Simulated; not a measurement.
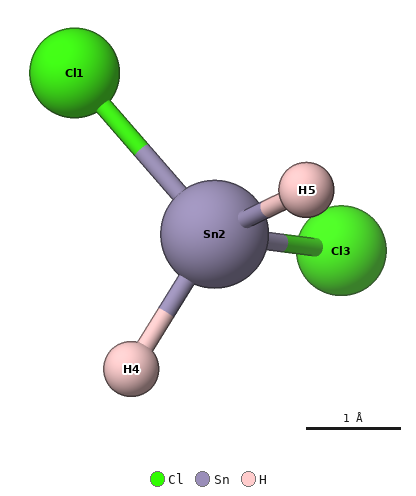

Figure 1. The starting structure (ball-and-stick view, seen at a tilt; atoms are numbered from 1 in the order of the input). Sticks mark near contacts. Bond lengths as drawn: Cl–Sn 2.32 Å and H–Sn 1.70 Å.

Geometry relaxation, with input and output: SnH₂Cl₂

- system: SnH₂Cl₂, SMILES [Cl][SnH2][Cl]
- method: HF/3-21G, RHF

The geometry comes from this level: PBE0-D4/def2-TZVP. Figures and captions count atoms from 1; the log counts them from 0 in places.

Input file:
```yaml
basis:
  gaussian:
    orbitals: 3-21G.json
crystal:
  periodic: [false, false, false]
  atoms:
    - symbol: Cl
      position_ang: [-1.795300, -0.326200, 1.206500]
    - symbol: Sn
      position_ang: [0.192400, -0.102900, 0.038600]
    - symbol: Cl
      position_ang: [-0.250400, 1.295500, -1.753900]
    - symbol: H
      position_ang: [0.602200, -1.626300, -0.582100]
    - symbol: H
      position_ang: [1.301000, 0.686300, 1.049400]
relax:
  f_tol: 0.002
output:
  orbitals: {seedname: orbitals}
hamiltonian:
  xc: hf
```

Machine: 1 thread of Arm Neoverse V2, 24 GiB of memory available, shared host.

Run as:
```bash
dft run run.yaml --threads 1 --pin off --max-ram 3480MiB --events-out events.jsonl --progress --plain --runs-dir runs
```

Output:
```
The last accepted step is kept in runs//last_step.txt (removed where the run ends without a failure and the disk answers)
Functional definition: HF
  name "HF"
  exchange = exact_x
  correlation = 0
810 factors; integrals over basis functions are off by at most 1.2e-4 eV
mean field evaluation 1: about -188098.2453 eV, gradient 1.8e1 eV
mean field evaluation 2: about -188098.2596 eV, gradient 1.8e1 eV
mean field evaluation 4: about -188099.3433 eV, gradient 1.0e0 eV
mean field evaluation 8: about -188099.3483 eV, gradient 1.8e-5 eV
mean field -188099.34834364 eV, -6912.5235533112 hartree, gradient 1.4e-5 eV, S^2 0.000000; 0 other end points of the search recorded, 0 dependent functions left out
the calculation of the forces begins
reference -188099.34834364 eV, -6912.5235533112 hartree; 43, 43 occupied and 20, 20 virtual orbitals, 810 factors
relax step   1: F+E_penalty+E_count = -188099.34834364 eV  Δ(F+E_penalty+E_count) = +0.000e0 eV  max|allowed force component| = 1.327e0 eV/Å  Δτ_max = 0.0000 Å  (25 SCF iters, accepted)
these checks for a lower state are left out or cut short: starts, cluster_reference, orbital_swaps, neighbouring_geometries, increment
810 factors; integrals over basis functions are off by at most 1.5e-4 eV
mean field evaluation 16: about -188099.4564 eV, gradient 9.4e-6 eV
mean field -188099.45635101 eV, -6912.5275225087 hartree, gradient 6.9e-6 eV, S^2 0.000000; 0 other end points of the search recorded, 0 dependent functions left out
the calculation of the forces begins
reference -188099.45635101 eV, -6912.5275225087 hartree; 43, 43 occupied and 20, 20 virtual orbitals, 810 factors
relax step   2: F+E_penalty+E_count = -188099.45635101 eV  Δ(F+E_penalty+E_count) = -1.080e-1 eV  max|allowed force component| = 4.393e-1 eV/Å  Δτ_max = 0.1327 Å  (29 SCF iters, accepted)
these checks for a lower state are left out or cut short: starts, cluster_reference, orbital_swaps, neighbouring_geometries, increment
810 factors; integrals over basis functions are off by at most 1.4e-4 eV
mean field -188099.48592397 eV, -6912.5286092951 hartree, gradient 8.1e-6 eV, S^2 0.000000; 0 other end points of the search recorded, 0 dependent functions left out
the calculation of the forces begins
reference -188099.48592397 eV, -6912.5286092951 hartree; 43, 43 occupied and 20, 20 virtual orbitals, 810 factors
relax step   3: F+E_penalty+E_count = -188099.48592397 eV  Δ(F+E_penalty+E_count) = -2.957e-2 eV  max|allowed force component| = 3.950e-2 eV/Å  Δτ_max = 0.0522 Å  (24 SCF iters, accepted)
these checks for a lower state are left out or cut short: starts, cluster_reference, orbital_swaps, neighbouring_geometries, increment
810 factors; integrals over basis functions are off by at most 1.4e-4 eV
mean field evaluation 32: about -188099.4865 eV, gradient 6.9e-6 eV
mean field -188099.48654904 eV, -6912.5286322659 hartree, gradient 6.7e-6 eV, S^2 0.000000; 0 other end points of the search recorded, 0 dependent functions left out
the calculation of the forces begins
reference -188099.48654904 eV, -6912.5286322659 hartree; 43, 43 occupied and 20, 20 virtual orbitals, 810 factors
relax step   4: F+E_penalty+E_count = -188099.48654904 eV  Δ(F+E_penalty+E_count) = -6.251e-4 eV  max|allowed force component| = 5.797e-3 eV/Å  Δτ_max = 0.0112 Å  (24 SCF iters, accepted)
these checks for a lower state are left out or cut short: starts, cluster_reference, orbital_swaps, neighbouring_geometries, increment
810 factors; integrals over basis functions are off by at most 1.4e-4 eV
mean field -188099.48655217 eV, -6912.5286323809 hartree, gradient 2.6e-5 eV, S^2 0.000000; 0 other end points of the search recorded, 0 dependent functions left out
the calculation of the forces begins
reference -188099.48655217 eV, -6912.5286323809 hartree; 43, 43 occupied and 20, 20 virtual orbitals, 810 factors
relax step   5: F+E_penalty+E_count = -188099.48655217 eV  Δ(F+E_penalty+E_count) = -3.130e-6 eV  max|allowed force component| = 6.694e-4 eV/Å  Δτ_max = 0.0005 Å  (14 SCF iters, accepted)
```

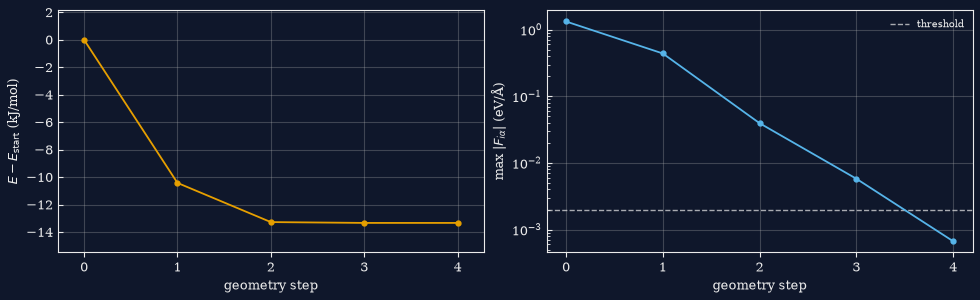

Figure 2. Progress of the relaxation, step by step (the first geometry is step 0 here and step 1 in the log).

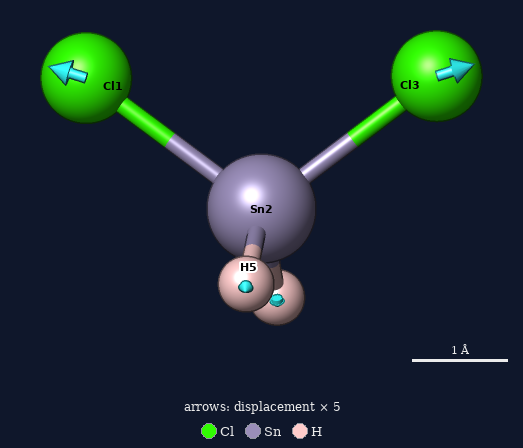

Figure 3. The starting structure with the displacements as teal arrows, magnified 5 times (ball-and-stick view, seen on its broad side). The two geometries are laid on each other by the best rigid fit. The largest moves after the best rigid fit, 0.086 Å, are those of Cl1 and Cl3. By element the largest moves are Cl 0.086 Å, H 0.027 Å, Sn 0.012 Å. Among the contacts that change: Cl1–Sn2 2.316 → 2.404 Å, Sn2–H4 1.695 → 1.715 Å. Over 4 geometry steps the energy falls by 13.3 kJ/mol. The largest force component goes from 1.3 to 0.00067 eV/Å. (Atoms are counted from 1 in the order of the input.)

```
810 factors; integrals over basis functions are off by at most 1.4e-4 eV
mean field -188099.48655217 eV, -6912.5286323809 hartree, gradient 2.6e-5 eV, S^2 0.000000; 1 other end points of the search recorded, 0 dependent functions left out
the calculation of the forces begins
reference -188099.48655217 eV, -6912.5286323809 hartree; 43, 43 occupied and 20, 20 virtual orbitals, 810 factors
Total energy: -188099.48655217 eV, -6912.5286323809 hartree
Atom 0 at    -1.851946    -0.351096     1.266037 Å, force     0.000295     0.000115    -0.000288 eV/Å
Atom 1 at     0.202835    -0.107965     0.041260 Å, force    -0.000669     0.000324    -0.000172 eV/Å
Atom 2 at    -0.238879     1.342213    -1.825070 Å, force    -0.000041    -0.000237     0.000354 eV/Å
Atom 3 at     0.615236    -1.648850    -0.587629 Å, force     0.000172    -0.000218    -0.000030 eV/Å
Atom 4 at     1.322654     0.692099     1.063903 Å, force     0.000243     0.000017     0.000136 eV/Å
Dipole moment:     0.819604    -0.396274     0.210624 e Å
```

Trajectory as extended XYZ (Å, eV, eV/Å), 5 frames, from step=1 to step=5:
```
5
Properties=species:S:1:pos:R:3:forces:R:3 step=1 energy=-188099.34834
Cl   -1.7953   -0.3262    1.2065   -1.3268  -0.1808   0.8246
Sn    0.1924   -0.1029    0.0386    1.2008  -0.5824   0.3081
Cl   -0.2504    1.2955   -1.7539   -0.2543   0.9456  -1.2314
H     0.6022   -1.6263   -0.5821    0.1211  -0.3180  -0.1110
H     1.3010    0.6863    1.0494    0.2592   0.1357   0.2097
5
Properties=species:S:1:pos:R:3:forces:R:3 step=2 energy=-188099.45635
Cl   -1.8881   -0.3604    1.2948    0.4393   0.0769  -0.2972
Sn    0.1882   -0.1009    0.0375   -0.1007   0.0494  -0.0253
Cl   -0.2401    1.3696   -1.8634    0.0620  -0.3194   0.4261
H     0.6429   -1.6560   -0.5771   -0.1569   0.2394   0.0492
H     1.3470    0.6740    1.0668   -0.2438  -0.0464  -0.1528
5
Properties=species:S:1:pos:R:3:forces:R:3 step=3 energy=-188099.48592
Cl   -1.8469   -0.3512    1.2641   -0.0310  -0.0073   0.0237
Sn    0.2075   -0.1102    0.0425    0.0130  -0.0063   0.0033
Cl   -0.2368    1.3389   -1.8213   -0.0020   0.0233  -0.0322
H     0.6072   -1.6531   -0.5942    0.0205   0.0298   0.0270
H     1.3189    0.7020    1.0674   -0.0004  -0.0395  -0.0218
5
Properties=species:S:1:pos:R:3:forces:R:3 step=4 energy=-188099.48655
Cl   -1.8518   -0.3514    1.2664   -0.0002   0.0005  -0.0007
Sn    0.2028   -0.1079    0.0412   -0.0049   0.0024  -0.0013
Cl   -0.2384    1.3422   -1.8252   -0.0008   0.0000   0.0004
H     0.6150   -1.6485   -0.5875    0.0016  -0.0058  -0.0023
H     1.3223    0.6920    1.0637    0.0043   0.0029   0.0038
5
Properties=species:S:1:pos:R:3:forces:R:3 step=5 energy=-188099.48655
Cl   -1.8519   -0.3511    1.2660    0.0003   0.0001  -0.0003
Sn    0.2028   -0.1080    0.0413   -0.0007   0.0003  -0.0002
Cl   -0.2389    1.3422   -1.8251    0.0000  -0.0002   0.0004
H     0.6152   -1.6488   -0.5876    0.0002  -0.0002   0.0000
H     1.3227    0.6921    1.0639    0.0002   0.0000   0.0001
```

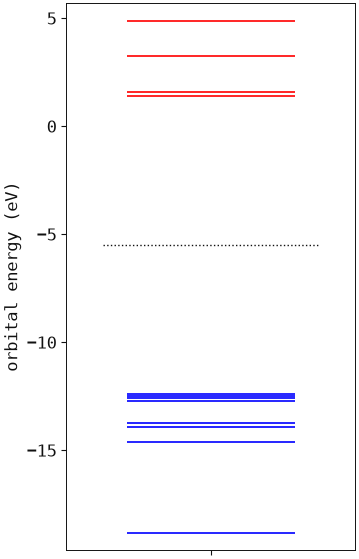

Figure 4. Orbital energies near the frontier; the dotted line parts filled from empty levels, and levels within 0.02 eV of each other stand side by side. Highest filled −12.38 eV, lowest empty 1.41 eV, 13.79 eV apart.

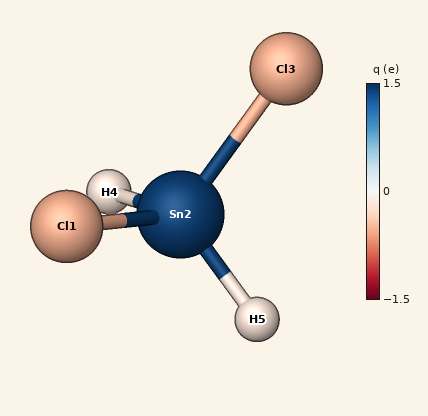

Figure 5. Mulliken charges, as the colour of each atom (ball-and-stick view, seen at a tilt; atoms are numbered from 1 in the order of the input). By element: Cl −0.53, Sn +1.42 and H −0.18 e.

Summary:

```tsv
quantity	value
outcome	converged
total energy	−6912.528632 hartree
basis functions	63
largest force	0.001 eV/Å
SCF solution under orbital rotations	stable
HOMO	−12.38 eV
LUMO	1.41 eV
dipole moment	4.49 D
wall time	9.6 s
peak memory	0.15 GiB
```
